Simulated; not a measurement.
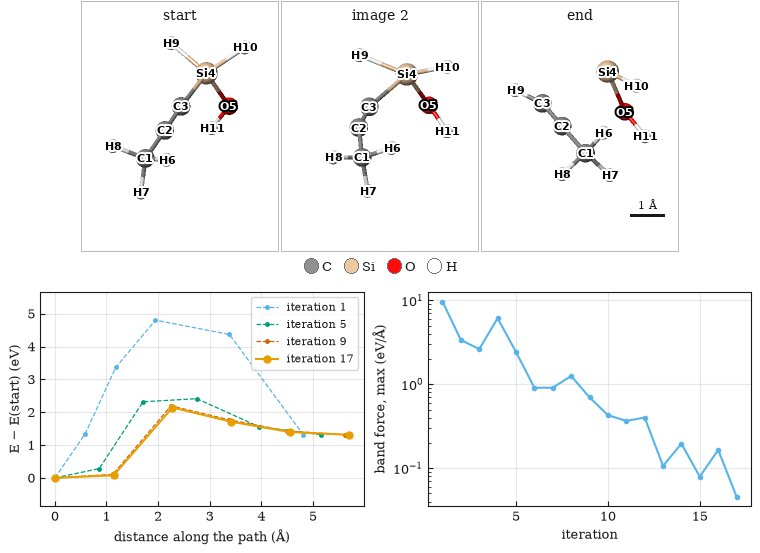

NEB run on C3H6OSi. Images are numbered from 0 (start) to 5 (end). The plot follows the band through its iterations. The picture is a ball-and-stick view, seen from a free direction.

Theory: RKS B3LYP-D4/6-31G. Settings: 4 movable images; no climbing image; force threshold 0.05 eV/Å; iteration limit 60; starting path through a guess of the saddle point.

### Did the band converge, and can the barrier be trusted?

The run is converged, with reservations. The band converged in 17 iterations. The largest component of the band force went from 9.7 to 0.046 eV/Å. No image climbed, so unless symmetry puts the highest image on the saddle point, the true maximum along this path can be higher. The first iteration put the highest image at 4.80 eV. Forward barrier 2.14 eV, backward barrier 0.83 eV, with image 2 at the top; the reaction energy is +1.31 eV.

Limits of the set-up: the basis has no polarisation functions, which atoms past neon need.

Cost: 3.3 min on 1 thread of Arm Neoverse V2, with other jobs on the host, peak memory 0.14 GiB.
